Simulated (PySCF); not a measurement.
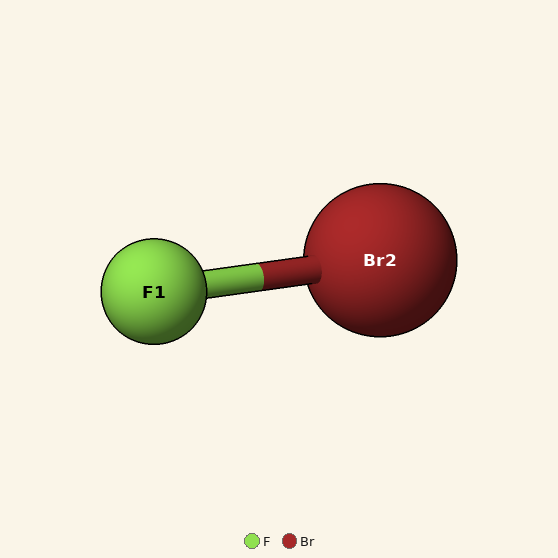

The geometry was computed by an optimisation with GFN2-xTB. No frequency run is at hand to confirm it as a minimum. Properties computed with delta-SCF UKS SCAN, pcX-2 on the ionised atom, pcseg-1 elsewhere, spin-free X2C (PySCF 2.14.0).

Give the core-electron binding energies (to vacuum) of F1 1s.

```
atom  level  binding energy (eV)
  F1     1s                693.3
```

The geometry is semi-empirical. Around Br such bond lengths and angles can be off by a tenth of an ångström or more and by several degrees, and values that hang on the shape move with them.

The PySCF run behind this (2 atoms in its input) needed 0.7 s on one thread (processor not recorded).
